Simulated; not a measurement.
**Molecular dynamics of AlSiH4ClO (part 1 of 3)**

System: AlSiH4ClO.
Method: RKS r2SCAN-D4/def2-mTZVP.

It belongs to a series of runs on one base structure; here: dynamics from the start. Figures and captions count atoms from 1; the log counts them from 0 in places.

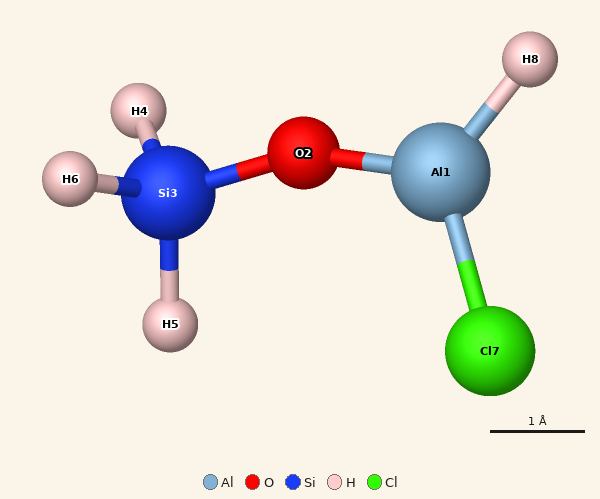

Figure 1. The structure as given in the input (ball-and-stick view, seen at a tilt; atoms are numbered from 1 in the order of the input). Sticks mark near contacts.

Input file:
```yaml
crystal:
  periodic: [false, false, false]
  atoms:
    - { symbol: Al, position_ang: [-0.148645, -0.035414, -0.243316] }
    - { symbol: O, position_ang: [-1.060222, -0.263465, 1.148182] }
    - { symbol: Si, position_ang: [-1.354528, -0.431218, 2.754758] }
    - { symbol: H, position_ang: [-2.544627, -1.300278, 2.946797] }
    - { symbol: H, position_ang: [-0.189522, -1.047814, 3.445238] }
    - { symbol: H, position_ang: [-1.624374, 0.901706, 3.35703] }
    - { symbol: Cl, position_ang: [1.930642, 0.170378, -0.060588] }
    - { symbol: H, position_ang: [-0.831523, 0.025406, -1.650099] }
basis:
  gaussian: { orbitals: def2-mTZVP }
hamiltonian:
  xc: r2scan
  dispersion: d4
md:
  timestep: 0.5
  n_steps: 300
  ensemble: nve
  temperature: 2000.0
  initial_velocities: maxwell_boltzmann
  seed: 215679
```

Launch command:
```bash
dft run input.yaml --threads 4 --pin off --max-ram 5120MiB --backend cpu --events-out ev --progress --plain --runs-dir out
```

The program's output:
```
Engine: dft, aarch64-unknown-linux-gnu
Functional definition: r2SCAN
  parameter k0 = 0.174
  parameter k1 = 0.065
  parameter a1 = 4.9479
  exchange = r2scan_x(k0 = k0, k1 = k1, a1 = a1)
  correlation = r2scan_c
1002 factors; their error is unknown
mean field evaluation 1: about -29104.8689 eV, gradient 6.4e1 eV
mean field evaluation 2: about -29065.3224 eV, gradient 1.5e2 eV
mean field evaluation 4: about -29111.4333 eV, gradient 8.1e0 eV
mean field evaluation 8: about -29111.5551 eV, gradient 1.3e-1 eV
mean field -29111.55516033 eV, -1069.8299196213 hartree, gradient 6.7e-5 eV, S^2 0.000000; 0 other end points of the search recorded, 0 dependent functions left out
the calculation of the forces begins
reference -29111.55517471 eV, -1069.8299201498 hartree; 28, 28 occupied and 74, 74 virtual orbitals, 1002 factors
md step     0: t =     0.00 fs  T =  2000.0 K  F+E_penalty+E_count = -29111.59692931 eV  E_kin = 1.551120 eV  conserved = -29110.04580933 eV  (25 SCF iters)
these checks for a lower state are left out or cut short: starts, cluster_reference, orbital_swaps, neighbouring_geometries, increment
1002 factors; their error is unknown
mean field evaluation 16: about -29111.5622 eV, gradient 1.2e0 eV
mean field -29111.54002875 eV, -1069.8293635460 hartree, gradient 8.6e-6 eV, S^2 0.000000; 0 other end points of the search recorded, 0 dependent functions left out
the calculation of the forces begins
reference -29111.54004314 eV, -1069.8293640750 hartree; 28, 28 occupied and 74, 74 virtual orbitals, 1002 factors
md step     1: t =     0.50 fs  T =  1980.5 K  F+E_penalty+E_count = -29111.58182480 eV  E_kin = 1.535968 eV  conserved = -29110.04585710 eV  (30 SCF iters, 3 dispersion substeps)
[... from here on the SCF iterations and repeated set-up lines of each step are left out, up to the last step ...]
md step     2: t =     1.00 fs  T =  1923.1 K  F+E_penalty+E_count = -29111.53711715 eV  E_kin = 1.491485 eV  conserved = -29110.04563200 eV  (30 SCF iters, 3 dispersion substeps)
md step     3: t =     1.50 fs  T =  1833.4 K  F+E_penalty+E_count = -29111.46700183 eV  E_kin = 1.421885 eV  conserved = -29110.04511664 eV  (30 SCF iters, 3 dispersion substeps)
md step     4: t =     2.00 fs  T =  1722.3 K  F+E_penalty+E_count = -29111.38013038 eV  E_kin = 1.335771 eV  conserved = -29110.04435959 eV  (30 SCF iters, 3 dispersion substeps)
md step     5: t =     2.50 fs  T =  1605.5 K  F+E_penalty+E_count = -29111.28866352 eV  E_kin = 1.245139 eV  conserved = -29110.04352425 eV  (29 SCF iters, 3 dispersion substeps)
md step     6: t =     3.00 fs  T =  1499.4 K  F+E_penalty+E_count = -29111.20574007 eV  E_kin = 1.162895 eV  conserved = -29110.04284491 eV  (30 SCF iters, 3 dispersion substeps)
md step     7: t =     3.50 fs  T =  1417.6 K  F+E_penalty+E_count = -29111.14194324 eV  E_kin = 1.099412 eV  conserved = -29110.04253089 eV  (31 SCF iters, 3 dispersion substeps)
md step     8: t =     4.00 fs  T =  1366.1 K  F+E_penalty+E_count = -29111.10218734 eV  E_kin = 1.059525 eV  conserved = -29110.04266236 eV  (30 SCF iters, 3 dispersion substeps)
md step     9: t =     4.50 fs  T =  1342.7 K  F+E_penalty+E_count = -29111.08452521 eV  E_kin = 1.041377 eV  conserved = -29110.04314818 eV  (30 SCF iters, 3 dispersion substeps)
md step    10: t =     5.00 fs  T =  1338.0 K  F+E_penalty+E_count = -29111.08147176 eV  E_kin = 1.037689 eV  conserved = -29110.04378282 eV  (30 SCF iters, 3 dispersion substeps)
md step    11: t =     5.50 fs  T =  1339.3 K  F+E_penalty+E_count = -29111.08304562 eV  E_kin = 1.038693 eV  conserved = -29110.04435254 eV  (29 SCF iters, 3 dispersion substeps)
md step    12: t =     6.00 fs  T =  1334.9 K  F+E_penalty+E_count = -29111.07999598 eV  E_kin = 1.035275 eV  conserved = -29110.04472146 eV  (28 SCF iters, 3 dispersion substeps)
md step    13: t =     6.50 fs  T =  1316.5 K  F+E_penalty+E_count = -29111.06592451 eV  E_kin = 1.021061 eV  conserved = -29110.04486320 eV  (28 SCF iters, 3 dispersion substeps)
md step    14: t =     7.00 fs  T =  1280.5 K  F+E_penalty+E_count = -29111.03790145 eV  E_kin = 0.993097 eV  conserved = -29110.04480485 eV  (28 SCF iters, 3 dispersion substeps)
md step    15: t =     7.50 fs  T =  1226.8 K  F+E_penalty+E_count = -29110.99609855 eV  E_kin = 0.951481 eV  conserved = -29110.04461746 eV  (29 SCF iters, 3 dispersion substeps)
md step    16: t =     8.00 fs  T =  1158.5 K  F+E_penalty+E_count = -29110.94285907 eV  E_kin = 0.898503 eV  conserved = -29110.04435632 eV  (29 SCF iters, 3 dispersion substeps)
md step    17: t =     8.50 fs  T =  1080.2 K  F+E_penalty+E_count = -29110.88183512 eV  E_kin = 0.837773 eV  conserved = -29110.04406233 eV  (28 SCF iters, 3 dispersion substeps)
md step    18: t =     9.00 fs  T =   997.5 K  F+E_penalty+E_count = -29110.81735275 eV  E_kin = 0.773590 eV  conserved = -29110.04376283 eV  (29 SCF iters, 3 dispersion substeps)
md step    19: t =     9.50 fs  T =   916.1 K  F+E_penalty+E_count = -29110.75398232 eV  E_kin = 0.710513 eV  conserved = -29110.04346940 eV  (29 SCF iters, 3 dispersion substeps)
md step    20: t =    10.00 fs  T =   842.1 K  F+E_penalty+E_count = -29110.69628126 eV  E_kin = 0.653085 eV  conserved = -29110.04319630 eV  (31 SCF iters, 3 dispersion substeps)
md step    21: t =    10.50 fs  T =   780.8 K  F+E_penalty+E_count = -29110.64853882 eV  E_kin = 0.605578 eV  conserved = -29110.04296066 eV  (31 SCF iters, 3 dispersion substeps)
md step    22: t =    11.00 fs  T =   737.1 K  F+E_penalty+E_count = -29110.61447451 eV  E_kin = 0.571691 eV  conserved = -29110.04278310 eV  (31 SCF iters, 3 dispersion substeps)
md step    23: t =    11.50 fs  T =   714.6 K  F+E_penalty+E_count = -29110.59689718 eV  E_kin = 0.554214 eV  conserved = -29110.04268345 eV  (31 SCF iters, 3 dispersion substeps)
md step    24: t =    12.00 fs  T =   715.2 K  F+E_penalty+E_count = -29110.59738678 eV  E_kin = 0.554711 eV  conserved = -29110.04267564 eV  (31 SCF iters, 3 dispersion substeps)
md step    25: t =    12.50 fs  T =   739.2 K  F+E_penalty+E_count = -29110.61607461 eV  E_kin = 0.573311 eV  conserved = -29110.04276401 eV  (31 SCF iters, 3 dispersion substeps)
md step    26: t =    13.00 fs  T =   784.8 K  F+E_penalty+E_count = -29110.65157424 eV  E_kin = 0.608631 eV  conserved = -29110.04294322 eV  (30 SCF iters, 3 dispersion substeps)
md step    27: t =    13.50 fs  T =   848.2 K  F+E_penalty+E_count = -29110.70106365 eV  E_kin = 0.657862 eV  conserved = -29110.04320156 eV  (31 SCF iters, 3 dispersion substeps)
md step    28: t =    14.00 fs  T =   924.4 K  F+E_penalty+E_count = -29110.76047930 eV  E_kin = 0.716956 eV  conserved = -29110.04352340 eV  (31 SCF iters, 3 dispersion substeps)
md step    29: t =    14.50 fs  T =  1006.9 K  F+E_penalty+E_count = -29110.82478184 eV  E_kin = 0.780891 eV  conserved = -29110.04389089 eV  (30 SCF iters, 3 dispersion substeps)
md step    30: t =    15.00 fs  T =  1088.2 K  F+E_penalty+E_count = -29110.88826836 eV  E_kin = 0.843985 eV  conserved = -29110.04428370 eV  (31 SCF iters, 3 dispersion substeps)
md step    31: t =    15.50 fs  T =  1160.8 K  F+E_penalty+E_count = -29110.94493077 eV  E_kin = 0.900253 eV  conserved = -29110.04467815 eV  (30 SCF iters, 3 dispersion substeps)
md step    32: t =    16.00 fs  T =  1217.0 K  F+E_penalty+E_count = -29110.98886604 eV  E_kin = 0.943820 eV  conserved = -29110.04504559 eV  (30 SCF iters, 3 dispersion substeps)
md step    33: t =    16.50 fs  T =  1250.0 K  F+E_penalty+E_count = -29111.01477741 eV  E_kin = 0.969434 eV  conserved = -29110.04534322 eV  (29 SCF iters, 3 dispersion substeps)
md step    34: t =    17.00 fs  T =  1254.8 K  F+E_penalty+E_count = -29111.01865808 eV  E_kin = 0.973141 eV  conserved = -29110.04551687 eV  (30 SCF iters, 3 dispersion substeps)
md step    35: t =    17.50 fs  T =  1229.0 K  F+E_penalty+E_count = -29110.99864246 eV  E_kin = 0.953143 eV  conserved = -29110.04549913 eV  (30 SCF iters, 3 dispersion substeps)
md step    36: t =    18.00 fs  T =  1174.4 K  F+E_penalty+E_count = -29110.95600658 eV  E_kin = 0.910783 eV  conserved = -29110.04522329 eV  (28 SCF iters, 3 dispersion substeps)
md step    37: t =    18.50 fs  T =  1097.7 K  F+E_penalty+E_count = -29110.89604164 eV  E_kin = 0.851368 eV  conserved = -29110.04467397 eV  (29 SCF iters, 3 dispersion substeps)
md step    38: t =    19.00 fs  T =  1011.3 K  F+E_penalty+E_count = -29110.82819809 eV  E_kin = 0.784291 eV  conserved = -29110.04390710 eV  (29 SCF iters, 3 dispersion substeps)
md step    39: t =    19.50 fs  T =   930.8 K  F+E_penalty+E_count = -29110.76501412 eV  E_kin = 0.721918 eV  conserved = -29110.04309641 eV  (29 SCF iters, 3 dispersion substeps)
md step    40: t =    20.00 fs  T =   872.8 K  F+E_penalty+E_count = -29110.71939168 eV  E_kin = 0.676905 eV  conserved = -29110.04248701 eV  (29 SCF iters, 3 dispersion substeps)
md step    41: t =    20.50 fs  T =   849.2 K  F+E_penalty+E_count = -29110.70087398 eV  E_kin = 0.658581 eV  conserved = -29110.04229316 eV  (30 SCF iters, 3 dispersion substeps)
md step    42: t =    21.00 fs  T =   863.7 K  F+E_penalty+E_count = -29110.71245037 eV  E_kin = 0.669863 eV  conserved = -29110.04258708 eV  (30 SCF iters, 3 dispersion substeps)
md step    43: t =    21.50 fs  T =   910.6 K  F+E_penalty+E_count = -29110.74949679 eV  E_kin = 0.706242 eV  conserved = -29110.04325467 eV  (29 SCF iters, 3 dispersion substeps)
md step    44: t =    22.00 fs  T =   976.6 K  F+E_penalty+E_count = -29110.80146628 eV  E_kin = 0.757404 eV  conserved = -29110.04406211 eV  (29 SCF iters, 3 dispersion substeps)
md step    45: t =    22.50 fs  T =  1045.2 K  F+E_penalty+E_count = -29110.85539568 eV  E_kin = 0.810624 eV  conserved = -29110.04477153 eV  (30 SCF iters, 3 dispersion substeps)
md step    46: t =    23.00 fs  T =  1101.5 K  F+E_penalty+E_count = -29110.89953810 eV  E_kin = 0.854306 eV  conserved = -29110.04523234 eV  (30 SCF iters, 3 dispersion substeps)
md step    47: t =    23.50 fs  T =  1135.1 K  F+E_penalty+E_count = -29110.92574910 eV  E_kin = 0.880336 eV  conserved = -29110.04541289 eV  (30 SCF iters, 3 dispersion substeps)
md step    48: t =    24.00 fs  T =  1140.9 K  F+E_penalty+E_count = -29110.93020058 eV  E_kin = 0.884856 eV  conserved = -29110.04534416 eV  (30 SCF iters, 3 dispersion substeps)
md step    49: t =    24.50 fs  T =  1119.0 K  F+E_penalty+E_count = -29110.91298770 eV  E_kin = 0.867887 eV  conserved = -29110.04510072 eV  (30 SCF iters, 3 dispersion substeps)
md step    50: t =    25.00 fs  T =  1073.2 K  F+E_penalty+E_count = -29110.87711043 eV  E_kin = 0.832358 eV  conserved = -29110.04475289 eV  (30 SCF iters, 3 dispersion substeps)
md step    51: t =    25.50 fs  T =  1009.7 K  F+E_penalty+E_count = -29110.82740378 eV  E_kin = 0.783047 eV  conserved = -29110.04435661 eV  (30 SCF iters, 3 dispersion substeps)
md step    52: t =    26.00 fs  T =   935.7 K  F+E_penalty+E_count = -29110.76964368 eV  E_kin = 0.725683 eV  conserved = -29110.04396066 eV  (31 SCF iters, 3 dispersion substeps)
md step    53: t =    26.50 fs  T =   859.0 K  F+E_penalty+E_count = -29110.70979910 eV  E_kin = 0.666204 eV  conserved = -29110.04359534 eV  (31 SCF iters, 3 dispersion substeps)
md step    54: t =    27.00 fs  T =   786.8 K  F+E_penalty+E_count = -29110.65349008 eV  E_kin = 0.610204 eV  conserved = -29110.04328616 eV  (31 SCF iters, 3 dispersion substeps)
md step    55: t =    27.50 fs  T =   725.3 K  F+E_penalty+E_count = -29110.60554945 eV  E_kin = 0.562497 eV  conserved = -29110.04305282 eV  (27 SCF iters, 3 dispersion substeps)
md step    56: t =    28.00 fs  T =   679.2 K  F+E_penalty+E_count = -29110.56967738 eV  E_kin = 0.526769 eV  conserved = -29110.04290823 eV  (31 SCF iters, 3 dispersion substeps)
md step    57: t =    28.50 fs  T =   651.6 K  F+E_penalty+E_count = -29110.54820685 eV  E_kin = 0.505349 eV  conserved = -29110.04285827 eV  (30 SCF iters, 3 dispersion substeps)
md step    58: t =    29.00 fs  T =   643.5 K  F+E_penalty+E_count = -29110.54199343 eV  E_kin = 0.499094 eV  conserved = -29110.04289992 eV  (29 SCF iters, 3 dispersion substeps)
md step    59: t =    29.50 fs  T =   654.3 K  F+E_penalty+E_count = -29110.55044948 eV  E_kin = 0.507429 eV  conserved = -29110.04302083 eV  (31 SCF iters, 3 dispersion substeps)
md step    60: t =    30.00 fs  T =   681.5 K  F+E_penalty+E_count = -29110.57173214 eV  E_kin = 0.528532 eV  conserved = -29110.04320038 eV  (30 SCF iters, 3 dispersion substeps)
md step    61: t =    30.50 fs  T =   721.6 K  F+E_penalty+E_count = -29110.60306216 eV  E_kin = 0.559648 eV  conserved = -29110.04341433 eV  (31 SCF iters, 3 dispersion substeps)
md step    62: t =    31.00 fs  T =   770.4 K  F+E_penalty+E_count = -29110.64110259 eV  E_kin = 0.597461 eV  conserved = -29110.04364163 eV  (31 SCF iters, 3 dispersion substeps)
md step    63: t =    31.50 fs  T =   823.2 K  F+E_penalty+E_count = -29110.68230117 eV  E_kin = 0.638433 eV  conserved = -29110.04386852 eV  (31 SCF iters, 3 dispersion substeps)
md step    64: t =    32.00 fs  T =   875.5 K  F+E_penalty+E_count = -29110.72312664 eV  E_kin = 0.679036 eV  conserved = -29110.04409021 eV  (30 SCF iters, 3 dispersion substeps)
md step    65: t =    32.50 fs  T =   923.0 K  F+E_penalty+E_count = -29110.76018148 eV  E_kin = 0.715875 eV  conserved = -29110.04430602 eV  (30 SCF iters, 3 dispersion substeps)
md step    66: t =    33.00 fs  T =   961.5 K  F+E_penalty+E_count = -29110.79024860 eV  E_kin = 0.745734 eV  conserved = -29110.04451474 eV  (30 SCF iters, 3 dispersion substeps)
md step    67: t =    33.50 fs  T =   987.2 K  F+E_penalty+E_count = -29110.81036327 eV  E_kin = 0.765663 eV  conserved = -29110.04469986 eV  (30 SCF iters, 3 dispersion substeps)
md step    68: t =    34.00 fs  T =   997.1 K  F+E_penalty+E_count = -29110.81809514 eV  E_kin = 0.773273 eV  conserved = -29110.04482224 eV  (30 SCF iters, 3 dispersion substeps)
md step    69: t =    34.50 fs  T =   989.3 K  F+E_penalty+E_count = -29110.81212353 eV  E_kin = 0.767292 eV  conserved = -29110.04483106 eV  (30 SCF iters, 3 dispersion substeps)
md step    70: t =    35.00 fs  T =   965.0 K  F+E_penalty+E_count = -29110.79303852 eV  E_kin = 0.748383 eV  conserved = -29110.04465593 eV  (30 SCF iters, 3 dispersion substeps)
md step    71: t =    35.50 fs  T =   928.3 K  F+E_penalty+E_count = -29110.76425642 eV  E_kin = 0.719987 eV  conserved = -29110.04426925 eV  (30 SCF iters, 3 dispersion substeps)
md step    72: t =    36.00 fs  T =   888.0 K  F+E_penalty+E_count = -29110.73239956 eV  E_kin = 0.688703 eV  conserved = -29110.04369685 eV  (29 SCF iters, 3 dispersion substeps)
md step    73: t =    36.50 fs  T =   855.7 K  F+E_penalty+E_count = -29110.70672284 eV  E_kin = 0.663656 eV  conserved = -29110.04306677 eV  (27 SCF iters, 3 dispersion substeps)
md step    74: t =    37.00 fs  T =   844.0 K  F+E_penalty+E_count = -29110.69711778 eV  E_kin = 0.654535 eV  conserved = -29110.04258279 eV  (30 SCF iters, 3 dispersion substeps)
md step    75: t =    37.50 fs  T =   862.1 K  F+E_penalty+E_count = -29110.71105402 eV  E_kin = 0.668616 eV  conserved = -29110.04243773 eV  (29 SCF iters, 3 dispersion substeps)
md step    76: t =    38.00 fs  T =   912.9 K  F+E_penalty+E_count = -29110.75073021 eV  E_kin = 0.708016 eV  conserved = -29110.04271397 eV  (29 SCF iters, 3 dispersion substeps)
md step    77: t =    38.50 fs  T =   991.0 K  F+E_penalty+E_count = -29110.81188134 eV  E_kin = 0.768552 eV  conserved = -29110.04332931 eV  (29 SCF iters, 3 dispersion substeps)
md step    78: t =    39.00 fs  T =  1084.3 K  F+E_penalty+E_count = -29110.88499033 eV  E_kin = 0.840911 eV  conserved = -29110.04407965 eV  (29 SCF iters, 3 dispersion substeps)
md step    79: t =    39.50 fs  T =  1178.0 K  F+E_penalty+E_count = -29110.95831016 eV  E_kin = 0.913571 eV  conserved = -29110.04473916 eV  (29 SCF iters, 3 dispersion substeps)
md step    80: t =    40.00 fs  T =  1258.6 K  F+E_penalty+E_count = -29111.02124257 eV  E_kin = 0.976083 eV  conserved = -29110.04515922 eV  (30 SCF iters, 3 dispersion substeps)
md step    81: t =    40.50 fs  T =  1316.9 K  F+E_penalty+E_count = -29111.06664818 eV  E_kin = 1.021345 eV  conserved = -29110.04530358 eV  (30 SCF iters, 3 dispersion substeps)
md step    82: t =    41.00 fs  T =  1349.2 K  F+E_penalty+E_count = -29111.09156259 eV  E_kin = 1.046355 eV  conserved = -29110.04520750 eV  (30 SCF iters, 3 dispersion substeps)
md step    83: t =    41.50 fs  T =  1356.1 K  F+E_penalty+E_count = -29111.09670993 eV  E_kin = 1.051749 eV  conserved = -29110.04496138 eV  (30 SCF iters, 3 dispersion substeps)
md step    84: t =    42.00 fs  T =  1341.8 K  F+E_penalty+E_count = -29111.08527810 eV  E_kin = 1.040632 eV  conserved = -29110.04464625 eV  (30 SCF iters, 3 dispersion substeps)
md step    85: t =    42.50 fs  T =  1311.8 K  F+E_penalty+E_count = -29111.06168453 eV  E_kin = 1.017358 eV  conserved = -29110.04432635 eV  (30 SCF iters, 3 dispersion substeps)
md step    86: t =    43.00 fs  T =  1272.1 K  F+E_penalty+E_count = -29111.03059831 eV  E_kin = 0.986556 eV  conserved = -29110.04404209 eV  (30 SCF iters, 3 dispersion substeps)
md step    87: t =    43.50 fs  T =  1228.1 K  F+E_penalty+E_count = -29110.99629535 eV  E_kin = 0.952484 eV  conserved = -29110.04381181 eV  (30 SCF iters, 3 dispersion substeps)
md step    88: t =    44.00 fs  T =  1184.5 K  F+E_penalty+E_count = -29110.96232110 eV  E_kin = 0.918677 eV  conserved = -29110.04364424 eV  (31 SCF iters, 3 dispersion substeps)
md step    89: t =    44.50 fs  T =  1144.7 K  F+E_penalty+E_count = -29110.93132475 eV  E_kin = 0.887785 eV  conserved = -29110.04354009 eV  (29 SCF iters, 3 dispersion substeps)
md step    90: t =    45.00 fs  T =  1110.8 K  F+E_penalty+E_count = -29110.90501510 eV  E_kin = 0.861522 eV  conserved = -29110.04349349 eV  (29 SCF iters, 3 dispersion substeps)
md step    91: t =    45.50 fs  T =  1084.0 K  F+E_penalty+E_count = -29110.88422576 eV  E_kin = 0.840733 eV  conserved = -29110.04349260 eV  (29 SCF iters, 3 dispersion substeps)
md step    92: t =    46.00 fs  T =  1064.5 K  F+E_penalty+E_count = -29110.86908239 eV  E_kin = 0.825562 eV  conserved = -29110.04352047 eV  (28 SCF iters, 3 dispersion substeps)
md step    93: t =    46.50 fs  T =  1051.7 K  F+E_penalty+E_count = -29110.85924881 eV  E_kin = 0.815689 eV  conserved = -29110.04355996 eV  (30 SCF iters, 3 dispersion substeps)
md step    94: t =    47.00 fs  T =  1045.2 K  F+E_penalty+E_count = -29110.85418035 eV  E_kin = 0.810580 eV  conserved = -29110.04360012 eV  (31 SCF iters, 3 dispersion substeps)
md step    95: t =    47.50 fs  T =  1044.0 K  F+E_penalty+E_count = -29110.85329132 eV  E_kin = 0.809651 eV  conserved = -29110.04363996 eV  (30 SCF iters, 3 dispersion substeps)
md step    96: t =    48.00 fs  T =  1047.4 K  F+E_penalty+E_count = -29110.85597791 eV  E_kin = 0.812289 eV  conserved = -29110.04368869 eV  (30 SCF iters, 3 dispersion substeps)
md step    97: t =    48.50 fs  T =  1054.4 K  F+E_penalty+E_count = -29110.86149320 eV  E_kin = 0.817731 eV  conserved = -29110.04376249 eV  (30 SCF iters, 3 dispersion substeps)
```

The r2SCAN-D4/def2-mTZVP dynamics run behind this (8 atoms in its input) needed 7.2 min (wall time) on 4 threads of Arm Neoverse V2, with a peak memory of 0.17 GiB. The host was shared, so the time is rough. The program was a development build.
